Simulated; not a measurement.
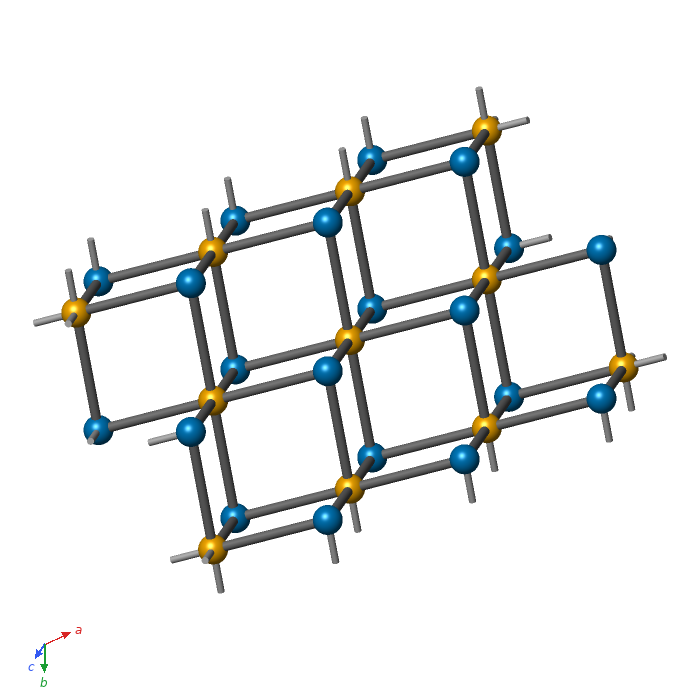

The picture shows a finite piece of the underlying net of a crystal structure, nodes on the atoms' positions. Nodes are coloured by topological kind. One layer is drawn. Short stubs are edges that leave the cut-out.

Q: Classify the net: periodicity, connectivity, name.

A: A binodal (3,6)-connected, two-periodic (layers) net. It is the kgd net, known from the layers of CdI2 (1T type).

Q: Give point symbol and coordination sequence of each kind of node.

A: 3-connected node: 4^3, sequence 3, 12, 9, 24, 15, 36; 6-connected node: 4^6.6^6.8^3, sequence 6, 6, 18, 12, 30, 18.

Origin of the net. System PaI2 (space group P-3m1, No. 164); source of the atomic positions: the geometry relaxed at fixed volume with DFT PBEsol, scalar-relativistic, plane waves, PAW; the starting structure was generated, so it need not be a known form of this composition. Bonds are taken as I–Pa below 3.5 Å. Atoms with one bond or none are removed and atoms with two bonds are replaced by edges, until no such atom is left. I is a 3-connected node; Pa is a 6-connected node, in the ratio 2:1.

The PBEsol fixed-volume relaxation behind this (3 atoms in its input) took 36 s of wall time on 4 threads (processor not recorded). The command was `dft run input.yaml --threads 4 --pin off --max-ram 4096MiB --backend cpu --events-out ev --progress --plain --runs-dir out`. The program was a development build.
